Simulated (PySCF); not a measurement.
**Geometry relaxation, with input and output: Ge₂H₄O₂**

- system: Ge₂H₄O₂, multiplicity 3, SMILES [OH][Ge][O][GeH3]
- method: PBE0-D3(BJ)/def2-SVP geometry optimisation, gas phase (PySCF 2.14.0)

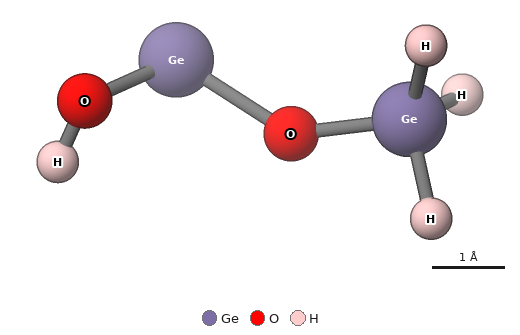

Fig. 1: The starting structure (ball-and-stick view, seen at a tilt). Sticks mark near contacts.

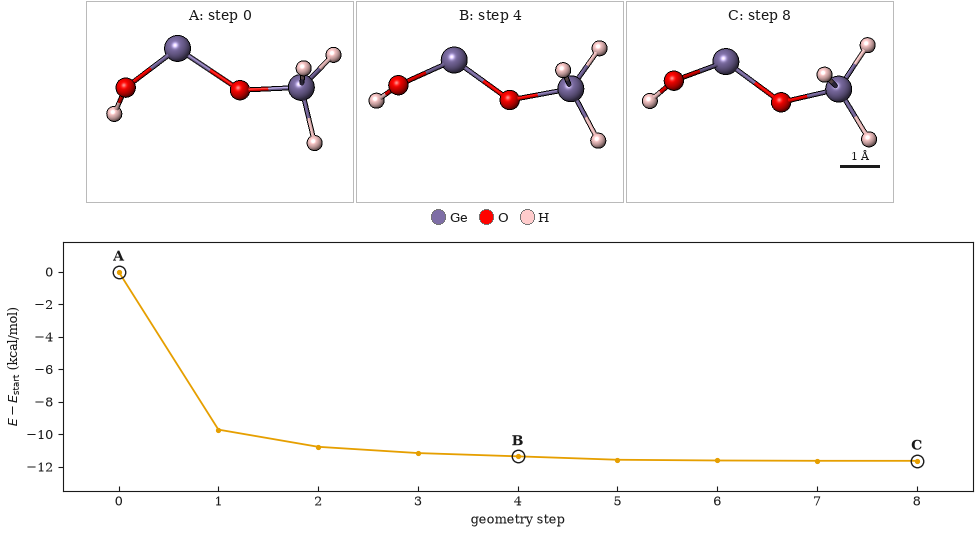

Fig. 2: Frames of the relaxation (ball-and-stick view, seen at a tilt) above the curves, on which the letters mark them (steps are counted from 0).

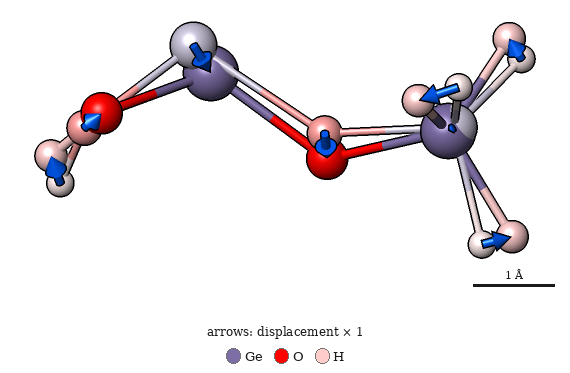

Fig. 3: Start (faint) and end (solid) with the displacements as blue arrows, at true length (ball-and-stick view, seen at a tilt). The two geometries are laid on each other by the best rigid fit. The energy falls by 11.6 kcal/mol in 8 geometry steps. The largest force component goes from 3.6 to 0.0079 eV/Å. The atom that moves furthest after the best rigid fit is H7 (0.53 Å). Largest moves by element: H 0.53 Å, O 0.50 Å, Ge 0.47 Å. Distances before and after: Ge1–O2 1.968 → 1.794 Å, O2–Ge3 1.706 → 1.801 Å, Ge3–H5 1.501 → 1.537 Å, Ge1–O4 1.823 → 1.804 Å. Among the angles that change: Ge1–O2–Ge3 141.2° → 123.8°, O2–Ge1–O4 106.2° → 116.4°, O2–Ge3–H5 98.6° → 104.2°. (Atoms are counted from 1 in the order of the input.)

The input and output of the run follow.

Input
```
{"job": {"xc": "PBE0", "basis": "def2-SVP", "d3": "d3bj", "grid": 2, "kind": "geom", "shake": 0.01}, "charge": 0, "multiplicity": 3}
Ge     0.662729    -1.349381     1.258085
O     -0.346741    -0.140662     0.078287
Ge    -0.570015     1.518788    -0.249731
O      1.444363    -2.585231     0.169391
H     -1.346562     1.392682    -1.528061
H     -1.387728     2.157419     0.837428
H      0.760507     2.241215    -0.445372
H      0.829523    -3.263382    -0.147927
```

The first line tells a small driver script what to run in PySCF; the rest is the geometry in Å.

Run as:
```bash
OMP_NUM_THREADS=1 python <driver script> task.json out
```

Output
```
step   0  E = -4305.46815938  max force = 0.070975
step   1  E = -4305.48364075  max force = 0.010699
step   2  E = -4305.48532619  max force = 0.003820
step   3  E = -4305.48594011  max force = 0.003404
step   4  E = -4305.48626007  max force = 0.003022
step   5  E = -4305.48659650  max force = 0.002265
step   6  E = -4305.48666769  max force = 0.001155
step   7  E = -4305.48669890  max force = 0.000279
step   8  E = -4305.48670155  max force = 0.000154
optimisation converged
```

Trajectory as extended XYZ (Å, eV, eV/Å), 9 frames, from step=0 to step=8
```
8
Properties=species:S:1:pos:R:3:forces:R:3 step=0 energy=-117157.75608
Ge    0.6627   -1.3494    1.2581   -0.9264   0.9246  -1.8187
O    -0.3467   -0.1407    0.0783    1.2850  -3.6497   1.7541
Ge   -0.5700    1.5188   -0.2497    0.2593   1.5600  -0.2424
O     1.4444   -2.5852    0.1694    0.0248   0.2605   0.2475
H    -1.3466    1.3927   -1.5281   -0.4027   0.2002  -0.6783
H    -1.3877    2.1574    0.8374   -0.3703   0.3913   0.5050
H     0.7605    2.2412   -0.4454    0.2167   0.1767  -0.0206
H     0.8295   -3.2634   -0.1479   -0.0863   0.1364   0.2535
8
Properties=species:S:1:pos:R:3:forces:R:3 step=1 energy=-117158.17735
Ge    0.6397   -1.2720    1.1388   -0.3780   0.2503  -0.5502
O    -0.3721   -0.2523    0.0227    0.1777  -0.0223   0.3682
Ge   -0.5858    1.5110   -0.2736    0.1997  -0.4168   0.0503
O     1.4813   -2.5673    0.2113    0.1478  -0.0214  -0.0333
H    -1.3953    1.5071   -1.5674   -0.0893   0.0914  -0.1500
H    -1.3742    2.1310    0.8814   -0.0791   0.0518   0.1354
H     0.7759    2.2057   -0.4374    0.0472  -0.0179   0.0070
H     0.8767   -3.2919   -0.0038   -0.0261   0.0849   0.1727
8
Properties=species:S:1:pos:R:3:forces:R:3 step=2 energy=-117158.22321
Ge    0.5831   -1.2567    1.0714    0.0243  -0.0312   0.0067
O    -0.4224   -0.2649   -0.0171   -0.1965   0.1150  -0.0557
Ge   -0.5912    1.4995   -0.2803    0.0558  -0.0531   0.0081
O     1.4974   -2.5335    0.1932    0.1153  -0.0375  -0.0292
H    -1.4195    1.5875   -1.5718    0.0117   0.0352   0.0238
H    -1.3412    2.1151    0.9153   -0.0054  -0.0095  -0.0117
H     0.7998    2.1412   -0.4340    0.0068  -0.0141  -0.0026
H     0.9402   -3.3168    0.0954   -0.0121  -0.0049   0.0607
8
Properties=species:S:1:pos:R:3:forces:R:3 step=3 energy=-117158.23992
Ge    0.5089   -1.2693    1.0234    0.0606   0.0226   0.0559
O    -0.5072   -0.2733   -0.0543   -0.1750  -0.1098  -0.0779
Ge   -0.5984    1.4965   -0.2877    0.0713   0.1359   0.0464
O     1.5202   -2.5044    0.1862    0.0344   0.0075   0.0076
H    -1.4430    1.6785   -1.5596    0.0159  -0.0163   0.0319
H    -1.2926    2.1206    0.9393    0.0033  -0.0081  -0.0401
H     0.8254    2.0611   -0.4495   -0.0112   0.0048  -0.0086
H     1.0328   -3.3383    0.1743    0.0006  -0.0365  -0.0153
8
Properties=species:S:1:pos:R:3:forces:R:3 step=4 energy=-117158.24863
Ge    0.4334   -1.2853    1.0099    0.0714   0.0145   0.0526
O    -0.5940   -0.2902   -0.0626   -0.1285  -0.1498  -0.0609
Ge   -0.5981    1.4850   -0.2869    0.0730   0.1554   0.0298
O     1.5406   -2.4548    0.1933   -0.0205   0.0241   0.0319
H    -1.4555    1.7206   -1.5397   -0.0010  -0.0237   0.0016
H    -1.2397    2.1394    0.9515    0.0055  -0.0071  -0.0167
H     0.8489    1.9767   -0.4760   -0.0107   0.0018  -0.0018
H     1.1104   -3.3201    0.1826    0.0108  -0.0151  -0.0365
8
Properties=species:S:1:pos:R:3:forces:R:3 step=5 energy=-117158.25778
Ge    0.2712   -1.3215    1.0136    0.0386   0.0098   0.0425
O    -0.7799   -0.3309   -0.0509    0.0138  -0.1165  -0.0286
Ge   -0.5906    1.4405   -0.2859    0.0143   0.1019   0.0016
O     1.5746   -2.3041    0.2353   -0.0794   0.0184   0.0242
H    -1.4700    1.7670   -1.5020   -0.0119  -0.0198  -0.0226
H    -1.1063    2.1668    0.9688    0.0121  -0.0041   0.0174
H     0.8914    1.7652   -0.5435   -0.0030  -0.0026   0.0028
H     1.2557   -3.2117    0.1367    0.0156   0.0130  -0.0374
8
Properties=species:S:1:pos:R:3:forces:R:3 step=6 energy=-117158.25972
Ge    0.2819   -1.3184    1.0313    0.0148   0.0110   0.0154
O    -0.7654   -0.3329   -0.0419    0.0097  -0.0594  -0.0110
Ge   -0.5896    1.4407   -0.2850    0.0048   0.0384  -0.0020
O     1.5720   -2.3053    0.2407   -0.0382   0.0104   0.0104
H    -1.4701    1.7463   -1.5062   -0.0064  -0.0072  -0.0104
H    -1.1120    2.1683    0.9661    0.0072  -0.0015   0.0117
H     0.8899    1.7762   -0.5420    0.0003  -0.0018   0.0017
H     1.2394   -3.2035    0.1090    0.0078   0.0102  -0.0157
8
Properties=species:S:1:pos:R:3:forces:R:3 step=7 energy=-117158.26057
Ge    0.2631   -1.3212    1.0492   -0.0048   0.0014   0.0075
O    -0.7828   -0.3433   -0.0319    0.0099   0.0065  -0.0071
Ge   -0.5876    1.4295   -0.2848   -0.0096  -0.0144   0.0006
O     1.5736   -2.2739    0.2548    0.0018   0.0026  -0.0060
H    -1.4733    1.7341   -1.5031   -0.0010   0.0027   0.0006
H    -1.0904    2.1675    0.9684    0.0030   0.0008   0.0032
H     0.8941    1.7449   -0.5531    0.0010  -0.0006  -0.0021
H     1.2495   -3.1663    0.0728   -0.0002   0.0010   0.0034
8
Properties=species:S:1:pos:R:3:forces:R:3 step=8 energy=-117158.26064
Ge    0.2582   -1.3222    1.0495   -0.0041   0.0012   0.0067
O    -0.7862   -0.3452   -0.0337    0.0060   0.0045  -0.0077
Ge   -0.5882    1.4273   -0.2853   -0.0051  -0.0079   0.0033
O     1.5747   -2.2677    0.2569    0.0025   0.0010  -0.0044
H    -1.4754    1.7362   -1.5015   -0.0013   0.0009   0.0017
H    -1.0858    2.1649    0.9703    0.0021   0.0006   0.0009
H     0.8939    1.7392   -0.5562   -0.0004   0.0000  -0.0030
H     1.2548   -3.1610    0.0721    0.0003  -0.0004   0.0024
```

Summary

```csv
quantity,value
outcome,converged
total energy,−4305.486702 hartree
⟨S²⟩,2.005
dipole moment,0.50 D
point group,C1
hardware,"1 CPU thread, shared host"
wall time,3.4 min
peak memory,0.55 GiB
```

Hardware: one thread of Arm Neoverse N1. The machine was shared with other jobs.
